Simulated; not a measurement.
Geometry relaxation, with input and output: CH6AlClO

System: CH6AlClO.
Method: RKS r2SCAN-D4/def2-SVP.

The input holds or restrains some coordinates.

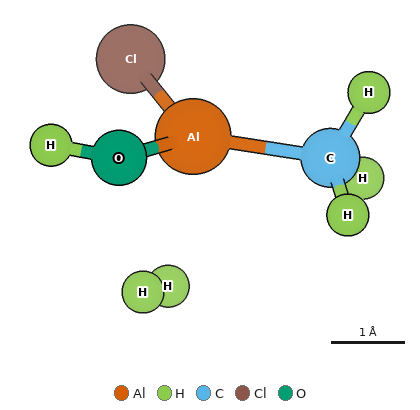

**Figure 1.** The input geometry (ball-and-stick view, seen at a tilt). Sticks mark near contacts. Bond lengths as drawn: Al–C 1.93 Å, Al–Cl 2.12 Å, Al–O 1.81 Å, C–H 1.10 Å, H–H 0.65 Å and H–O 0.96 Å.

### Input file
```yaml
crystal:
  periodic: [false, false, false]
  atoms:
    - { symbol: Al, position_ang: [-0.068964, 0.389802, 0.491708] }
    - { symbol: H, position_ang: [0.157884, -1.91319, 0.602013] }
    - { symbol: C, position_ang: [-0.64927, 0.300862, -1.344791] }
    - { symbol: Cl, position_ang: [-1.469187, 0.490137, 2.076513] }
    - { symbol: H, position_ang: [0.778045, -1.741045, 0.720098] }
    - { symbol: O, position_ang: [1.66313, 0.776602, 0.871786] }
    - { symbol: H, position_ang: [0.173648, -0.022762, -2.002819] }
    - { symbol: H, position_ang: [-0.977776, 1.287661, -1.71324] }
    - { symbol: H, position_ang: [-1.4972, -0.384111, -1.50959] }
    - { symbol: H, position_ang: [1.889792, 0.816042, 1.808328] }
basis:
  gaussian: { orbitals: def2-SVP }
hamiltonian:
  xc: r2scan
  dispersion: d4
output:
  forces: true
relax:
  f_tol: 0.02
  max_steps: 50
  escape_saddle: false
  constraints: [{ distance: [0, 5] }, { distance: [4, 5] }]
scf:
  lower_state_search: "off"
```

Launched with:
```bash
dft run input.yaml --threads 1 --pin off --max-ram 2560MiB --backend cpu --events-out ev --progress --plain --runs-dir out
```

### Log
```
The last accepted step is kept in [file] (removed where the run ends without a failure and the disk answers)
Engine: dft, x86_64-unknown-linux-gnu
Functional definition: r2SCAN
  parameter k0 = 0.174
  parameter k1 = 0.065
  parameter a1 = 4.9479
  exchange = r2scan_x(k0 = k0, k1 = k1, a1 = a1)
  correlation = r2scan_c
these checks for a lower state are left out or cut short: stability, starts, cluster_reference, orbital_swaps, neighbouring_geometries, increment
1037 factors; their error is unknown
mean field evaluation 1: about -22281.5384 eV, gradient 7.2e1 eV
mean field evaluation 2: about -22244.3480 eV, gradient 1.4e2 eV
mean field evaluation 4: about -22292.3735 eV, gradient 9.0e0 eV
mean field evaluation 8: about -22292.5665 eV, gradient 1.7e-1 eV
mean field evaluation 16: about -22292.5201 eV, gradient 4.1e-5 eV
mean field -22292.52009028 eV, -819.2350029051 hartree, gradient 2.2e-6 eV, S^2 0.000000; 0 other end points of the search recorded, 0 dependent functions left out
the calculation of the forces begins
reference -22292.52010119 eV, -819.2350033057 hartree; 25, 25 occupied and 69, 69 virtual orbitals, 1037 factors
relax step   1: F+E_penalty+E_count = -22292.56626054 eV  Δ(F+E_penalty+E_count) = +0.000e0 eV  max|allowed force component| = 5.131e0 eV/Å  Δτ_max = 0.0000 Å  (17 SCF iters, accepted)
  distance Al 0 - O 5 held at 1.814999 Å   reaction = +1.6831e0 eV/Å
  distance H 4 - O 5 held at 2.673000 Å   reaction = +1.7629e0 eV/Å
these checks for a lower state are left out or cut short: stability, starts, cluster_reference, orbital_swaps, neighbouring_geometries, increment
1037 factors; their error is unknown
mean field -22292.76118484 eV, -819.2438629666 hartree, gradient 2.5e-6 eV, S^2 0.000000; 0 other end points of the search recorded, 0 dependent functions left out
the calculation of the forces begins
reference -22292.76119567 eV, -819.2438633645 hartree; 25, 25 occupied and 69, 69 virtual orbitals, 1037 factors
relax step   2: F+E_penalty+E_count = -22292.80759272 eV  Δ(F+E_penalty+E_count) = -2.413e-1 eV  max|allowed force component| = 9.651e-1 eV/Å  Δτ_max = 0.1944 Å  (18 SCF iters, accepted)
  distance Al 0 - O 5 held at 1.814999 Å   reaction = +2.0345e0 eV/Å
  distance H 4 - O 5 held at 2.673000 Å   reaction = -4.8355e-1 eV/Å
these checks for a lower state are left out or cut short: stability, starts, cluster_reference, orbital_swaps, neighbouring_geometries, increment
1037 factors; their error is unknown
mean field evaluation 32: about -22292.7621 eV, gradient 5.9e-5 eV
mean field -22292.76212034 eV, -819.2438973456 hartree, gradient 6.8e-7 eV, S^2 0.000000; 0 other end points of the search recorded, 0 dependent functions left out
the calculation of the forces begins
reference -22292.76213116 eV, -819.2438977433 hartree; 25, 25 occupied and 69, 69 virtual orbitals, 1037 factors
relax step   3: F+E_penalty+E_count = -22292.80868405 eV  Δ(F+E_penalty+E_count) = -1.091e-3 eV  max|allowed force component| = 1.211e0 eV/Å  Δτ_max = 0.1959 Å  (20 SCF iters, accepted)
  distance Al 0 - O 5 held at 1.814999 Å   reaction = +2.1473e0 eV/Å
  distance H 4 - O 5 held at 2.673000 Å   reaction = -3.4512e-1 eV/Å
these checks for a lower state are left out or cut short: stability, starts, cluster_reference, orbital_swaps, neighbouring_geometries, increment
1037 factors; their error is unknown
mean field -22292.77875937 eV, -819.2445088187 hartree, gradient 7.0e-7 eV, S^2 0.000000; 0 other end points of the search recorded, 0 dependent functions left out
the calculation of the forces begins
reference -22292.77877019 eV, -819.2445092163 hartree; 25, 25 occupied and 69, 69 virtual orbitals, 1037 factors
relax step   4: F+E_penalty+E_count = -22292.82517469 eV  Δ(F+E_penalty+E_count) = -1.649e-2 eV  max|allowed force component| = 8.685e-1 eV/Å  Δτ_max = 0.0660 Å  (20 SCF iters, accepted)
  distance Al 0 - O 5 held at 1.814999 Å   reaction = +2.2658e0 eV/Å
  distance H 4 - O 5 held at 2.673000 Å   reaction = -2.6974e-1 eV/Å
these checks for a lower state are left out or cut short: stability, starts, cluster_reference, orbital_swaps, neighbouring_geometries, increment
1037 factors; their error is unknown
mean field -22292.78746200 eV, -819.2448286344 hartree, gradient 7.4e-7 eV, S^2 0.000000; 0 other end points of the search recorded, 0 dependent functions left out
the calculation of the forces begins
reference -22292.78747282 eV, -819.2448290322 hartree; 25, 25 occupied and 69, 69 virtual orbitals, 1037 factors
relax step   5: F+E_penalty+E_count = -22292.83372168 eV  Δ(F+E_penalty+E_count) = -8.547e-3 eV  max|allowed force component| = 5.286e-1 eV/Å  Δτ_max = 0.0998 Å  (20 SCF iters, accepted)
  distance Al 0 - O 5 held at 1.814999 Å   reaction = +2.1822e0 eV/Å
  distance H 4 - O 5 held at 2.673000 Å   reaction = +3.8766e-2 eV/Å
these checks for a lower state are left out or cut short: stability, starts, cluster_reference, orbital_swaps, neighbouring_geometries, increment
1037 factors; their error is unknown
mean field -22292.79522452 eV, -819.2451139017 hartree, gradient 3.1e-6 eV, S^2 0.000000; 0 other end points of the search recorded, 0 dependent functions left out
the calculation of the forces begins
reference -22292.79523534 eV, -819.2451142994 hartree; 25, 25 occupied and 69, 69 virtual orbitals, 1037 factors
relax step   6: F+E_penalty+E_count = -22292.84149165 eV  Δ(F+E_penalty+E_count) = -7.770e-3 eV  max|allowed force component| = 4.234e-2 eV/Å  Δτ_max = 0.0583 Å  (19 SCF iters, accepted)
  distance Al 0 - O 5 held at 1.814999 Å   reaction = +2.1787e0 eV/Å
  distance H 4 - O 5 held at 2.673000 Å   reaction = +3.0485e-2 eV/Å
these checks for a lower state are left out or cut short: stability, starts, cluster_reference, orbital_swaps, neighbouring_geometries, increment
1037 factors; their error is unknown
mean field -22292.79651736 eV, -819.2451614128 hartree, gradient 3.1e-6 eV, S^2 0.000000; 0 other end points of the search recorded, 0 dependent functions left out
the calculation of the forces begins
reference -22292.79652818 eV, -819.2451618105 hartree; 25, 25 occupied and 69, 69 virtual orbitals, 1037 factors
relax step   7: F+E_penalty+E_count = -22292.84278329 eV  Δ(F+E_penalty+E_count) = -1.292e-3 eV  max|allowed force component| = 3.332e-2 eV/Å  Δτ_max = 0.0388 Å  (20 SCF iters, accepted)
  distance Al 0 - O 5 held at 1.814999 Å   reaction = +2.1860e0 eV/Å
  distance H 4 - O 5 held at 2.673000 Å   reaction = +2.2435e-2 eV/Å
these checks for a lower state are left out or cut short: stability, starts, cluster_reference, orbital_swaps, neighbouring_geometries, increment
1037 factors; their error is unknown
mean field evaluation 64: about -22292.8408 eV, gradient 9.8e-1 eV
mean field -22292.79694290 eV, -819.2451770510 hartree, gradient 3.1e-6 eV, S^2 0.000000; 0 other end points of the search recorded, 0 dependent functions left out
the calculation of the forces begins
reference -22292.79695372 eV, -819.2451774487 hartree; 25, 25 occupied and 69, 69 virtual orbitals, 1037 factors
relax step   8: F+E_penalty+E_count = -22292.84320035 eV  Δ(F+E_penalty+E_count) = -4.171e-4 eV  max|allowed force component| = 2.481e-2 eV/Å  Δτ_max = 0.0324 Å  (20 SCF iters, accepted)
  distance Al 0 - O 5 held at 1.814999 Å   reaction = +2.1773e0 eV/Å
  distance H 4 - O 5 held at 2.673000 Å   reaction = +1.4437e-2 eV/Å
these checks for a lower state are left out or cut short: stability, starts, cluster_reference, orbital_swaps, neighbouring_geometries, increment
1037 factors; their error is unknown
mean field -22292.79703836 eV, -819.2451805593 hartree, gradient 3.1e-6 eV, S^2 0.000000; 0 other end points of the search recorded, 0 dependent functions left out
the calculation of the forces begins
reference -22292.79704918 eV, -819.2451809569 hartree; 25, 25 occupied and 69, 69 virtual orbitals, 1037 factors
relax step   9: F+E_penalty+E_count = -22292.84329220 eV  Δ(F+E_penalty+E_count) = -9.185e-5 eV  max|allowed force component| = 1.642e-2 eV/Å  Δτ_max = 0.0135 Å  (21 SCF iters, accepted)
  distance Al 0 - O 5 held at 1.814999 Å   reaction = +2.1775e0 eV/Å
  distance H 4 - O 5 held at 2.673000 Å   reaction = +1.4953e-2 eV/Å
```

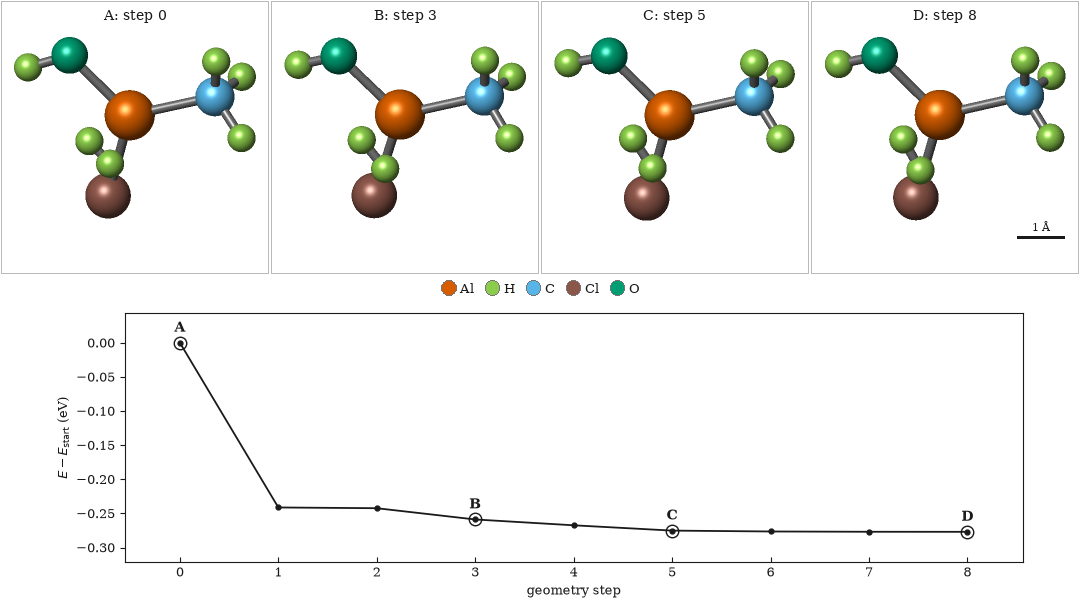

**Figure 2.** Frames of the restrained relaxation (ball-and-stick view, seen at a tilt) above the curves, on which the letters mark them (the first geometry is step 0 here and step 1 in the log).

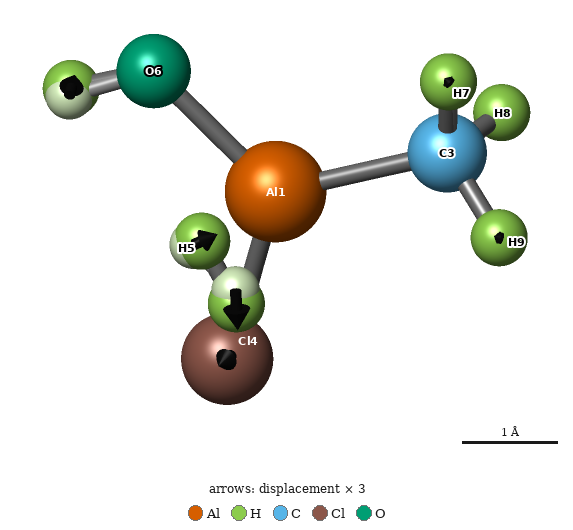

**Figure 3.** Start (faint) and end (solid) with the displacements as black arrows, magnified 3 times (ball-and-stick view, seen at a tilt). The two geometries are laid on each other by the best rigid fit. The energy falls by 0.277 eV in 8 geometry steps. The largest force component goes from 5.1 to 0.016 eV/Å. The largest move after the best rigid fit is that of H2, 0.15 Å. By element the largest moves are H 0.15 Å, Cl 0.10 Å, C 0.02 Å, Al 0.02 Å, O 0.02 Å. Among the contacts that change: H2–H5 0.654 → 0.764 Å. (Atoms are counted from 1 in the order of the input.)

```
Total energy: -22292.84330302 eV, -819.2468807539 hartree
Atom 0 at    -0.070686     0.406698     0.492040 Å, force     2.090589     0.422461     0.451167 eV/Å
Atom 1 at     0.029976    -1.931340     0.682317 Å, force     0.016416     0.002891     0.000091 eV/Å
Atom 2 at    -0.627489     0.303067    -1.350878 Å, force    -0.011840     0.007904    -0.013706 eV/Å
Atom 3 at    -1.443184     0.400486     2.104559 Å, force    -0.006380     0.001065     0.002257 eV/Å
Atom 4 at     0.767730    -1.742319     0.623836 Å, force    -0.010740     0.017114     0.000665 eV/Å
Atom 5 at     1.668999     0.762292     0.867901 Å, force    -2.089884    -0.444641    -0.446471 eV/Å
Atom 6 at     0.203778    -0.022725    -1.997553 Å, force    -0.003472     0.001424     0.004929 eV/Å
Atom 7 at    -0.958172     1.290162    -1.717603 Å, force     0.004034    -0.011766     0.004775 eV/Å
Atom 8 at    -1.472052    -0.390889    -1.494385 Å, force     0.008141     0.002986     0.000836 eV/Å
Atom 9 at     1.901201     0.924565     1.789773 Å, force     0.003136     0.000563    -0.004543 eV/Å
Dipole moment:     0.051127    -0.198062    -0.087476 e Å
Checks for a lower state left out: stability, starts, cluster_reference, orbital_swaps, neighbouring_geometries, increment
```

### Trajectory as extended XYZ (Å, eV, eV/Å), 9 frames, from step=1 to step=9
```
10
Properties=species:S:1:pos:R:3:forces:R:3 step=1 energy=-22292.56626
Al   -0.0690    0.3898    0.4917    1.9429   0.7037   0.3943
H     0.1579   -1.9132    0.6020   -5.1312  -1.4668  -0.9581
C    -0.6493    0.3009   -1.3448    0.0428  -0.0957  -0.1460
Cl   -1.4692    0.4901    2.0765    0.0319  -0.0780   0.0390
H     0.7780   -1.7410    0.7201    5.1109   1.4640   0.9515
O     1.6631    0.7766    0.8718   -2.0862  -0.6105  -0.4321
H     0.1736   -0.0228   -2.0028    0.0264  -0.0044  -0.0115
H    -0.9778    1.2877   -1.7132    0.0221   0.0413   0.0761
H    -1.4972   -0.3841   -1.5096    0.0019  -0.0225   0.0755
H     1.8898    0.8160    1.8083    0.0386   0.0688   0.0114
10
Properties=species:S:1:pos:R:3:forces:R:3 step=2 energy=-22292.80759
Al   -0.0619    0.4342    0.5038    2.0267   0.2320   0.4067
H     0.0241   -1.9901    0.6530    0.9432   0.3450  -0.1615
C    -0.6232    0.2903   -1.3355   -0.0258   0.0568  -0.0612
Cl   -1.4434    0.4783    2.1090    0.0252   0.0000  -0.0080
H     0.7716   -1.7496    0.5260   -0.9361  -0.3080   0.2023
O     1.6862    0.7358    0.8880   -1.9135  -0.0772   0.5256
H     0.2040   -0.0276   -1.9918    0.0071   0.0083   0.0385
H    -0.9710    1.2705   -1.7050   -0.0011  -0.0008  -0.0227
H    -1.4612   -0.4136   -1.4739    0.0224   0.0091   0.0455
H     1.8750    0.9718    1.8265   -0.1482  -0.2653  -0.9651
10
Properties=species:S:1:pos:R:3:forces:R:3 step=3 energy=-22292.80868
Al   -0.0631    0.4124    0.4937    2.0337   0.3886   0.3981
H     0.0318   -1.9531    0.5557    1.2110   0.2899   0.2841
C    -0.6328    0.2999   -1.3442   -0.0065  -0.0024  -0.0636
Cl   -1.4410    0.4628    2.1001    0.0087  -0.0038   0.0134
H     0.7981   -1.7651    0.7194   -1.2073  -0.2313  -0.2851
O     1.6799    0.7539    0.8672   -2.0135  -0.3833  -0.0302
H     0.1951   -0.0077   -2.0040    0.0046  -0.0007   0.0175
H    -0.9857    1.2820   -1.7038    0.0022  -0.0009   0.0121
H    -1.4671   -0.4065   -1.4866    0.0015  -0.0003   0.0160
H     1.8849    0.9214    1.8026   -0.0345  -0.0560  -0.3622
10
Properties=species:S:1:pos:R:3:forces:R:3 step=4 energy=-22292.82518
Al   -0.0715    0.4188    0.4892    2.1827   0.3954   0.5699
H     0.0154   -1.9546    0.5654    0.8685   0.2397   0.1268
C    -0.6280    0.2942   -1.3484   -0.0411   0.0321  -0.0355
Cl   -1.4064    0.4548    2.1265   -0.1093  -0.0050   0.0257
H     0.7744   -1.7498    0.6597   -0.8486  -0.1950  -0.1161
O     1.6658    0.7597    0.8887   -2.0155  -0.4183  -0.4353
H     0.2061   -0.0244   -1.9944   -0.0032  -0.0059   0.0014
H    -0.9752    1.2740   -1.7191    0.0008  -0.0129  -0.0091
H    -1.4635   -0.4127   -1.4807    0.0061   0.0000  -0.0157
H     1.8830    0.9400    1.8131   -0.0404  -0.0301  -0.1121
10
Properties=species:S:1:pos:R:3:forces:R:3 step=5 energy=-22292.83372
Al   -0.0931    0.4134    0.5086    2.1452   0.5004   0.2355
H     0.0854   -1.9404    0.6327    0.0176  -0.0184  -0.0047
C    -0.6519    0.2998   -1.3400    0.5286  -0.1790   0.0510
Cl   -1.4561    0.4545    2.1160   -0.0920  -0.0497   0.1167
H     0.8221   -1.7465    0.5721   -0.0525   0.0479   0.0311
O     1.6454    0.7776    0.8819   -2.0753  -0.4890  -0.4594
H     0.1794   -0.0990   -1.9571   -0.1463   0.0686   0.1174
H    -0.8908    1.2925   -1.7432   -0.1380   0.1247  -0.0492
H    -1.5182   -0.3572   -1.4798   -0.1973  -0.0282  -0.0409
H     1.8778    0.9052    1.8090    0.0101   0.0228   0.0025
10
Properties=species:S:1:pos:R:3:forces:R:3 step=6 energy=-22292.84149
Al   -0.0798    0.4177    0.5039    2.0838   0.4102   0.4685
H     0.0535   -1.9519    0.6054   -0.0069   0.0054   0.0125
C    -0.6333    0.2973   -1.3398    0.0373  -0.0022   0.0423
Cl   -1.4678    0.4167    2.1040    0.0232  -0.0029  -0.0030
H     0.7873   -1.7433    0.6152    0.0124   0.0286   0.0058
O     1.6601    0.7689    0.8830   -2.0965  -0.4465  -0.4896
H     0.1877   -0.0839   -1.9685   -0.0042   0.0076  -0.0177
H    -0.9132    1.2898   -1.7296   -0.0102   0.0131  -0.0232
H    -1.5072   -0.3611   -1.4690   -0.0092  -0.0043  -0.0083
H     1.9128    0.9498    1.7954   -0.0298  -0.0090   0.0126
10
Properties=species:S:1:pos:R:3:forces:R:3 step=7 energy=-22292.84278
Al   -0.0773    0.4132    0.4999    2.1150   0.4183   0.4191
H     0.0461   -1.9447    0.6428   -0.0004   0.0026   0.0061
C    -0.6303    0.2997   -1.3438   -0.0100   0.0028  -0.0057
Cl   -1.4543    0.4146    2.1057   -0.0156  -0.0055   0.0254
H     0.7818   -1.7434    0.6148    0.0025   0.0262   0.0058
O     1.6628    0.7667    0.8755   -2.0926  -0.4466  -0.4558
H     0.1940   -0.0569   -1.9827    0.0055   0.0003   0.0016
H    -0.9323    1.2899   -1.7253   -0.0037   0.0006  -0.0004
H    -1.4922   -0.3736   -1.4813    0.0052   0.0030   0.0016
H     1.9020    0.9345    1.7944   -0.0060  -0.0017   0.0024
10
Properties=species:S:1:pos:R:3:forces:R:3 step=8 energy=-22292.84320
Al   -0.0718    0.4083    0.4937    2.0973   0.4254   0.4332
H     0.0351   -1.9394    0.6729    0.0164   0.0099   0.0011
C    -0.6283    0.3026   -1.3492   -0.0134   0.0062  -0.0248
Cl   -1.4448    0.4049    2.1040   -0.0163  -0.0012   0.0177
H     0.7712   -1.7414    0.6234   -0.0089   0.0147   0.0017
O     1.6678    0.7647    0.8695   -2.0875  -0.4479  -0.4359
H     0.2006   -0.0313   -1.9950   -0.0058   0.0028   0.0092
H    -0.9516    1.2909   -1.7197    0.0050  -0.0146   0.0083
H    -1.4780   -0.3856   -1.4914    0.0126   0.0059   0.0036
H     1.9000    0.9264    1.7917    0.0006  -0.0012  -0.0142
10
Properties=species:S:1:pos:R:3:forces:R:3 step=9 energy=-22292.84329
Al   -0.0707    0.4067    0.4920    2.0906   0.4225   0.4512
H     0.0300   -1.9313    0.6823    0.0164   0.0029   0.0001
C    -0.6275    0.3031   -1.3509   -0.0118   0.0079  -0.0137
Cl   -1.4432    0.4005    2.1046   -0.0064   0.0011   0.0023
H     0.7677   -1.7423    0.6238   -0.0107   0.0171   0.0007
O     1.6690    0.7623    0.8679   -2.0899  -0.4446  -0.4465
H     0.2038   -0.0227   -1.9976   -0.0035   0.0014   0.0049
H    -0.9582    1.2902   -1.7176    0.0040  -0.0118   0.0048
H    -1.4721   -0.3909   -1.4944    0.0081   0.0030   0.0008
H     1.9012    0.9246    1.7898    0.0031   0.0006  -0.0045
```

### Key numbers

| quantity | value |
| --- | --- |
| outcome | converged under the restraints of the input |
| total energy | −22292.8433 eV |
| mean-field energy | −22292.7970 eV |
| largest force (length of the vector) at the end, held atoms and coordinates included | 2.183 eV/Å |
| hardware | 1 thread of Intel Xeon @ 2.90GHz (Ice Lake), 64 GiB of memory available, shared host |
| wall time | 26 s |
| peak memory | 0.16 GiB |
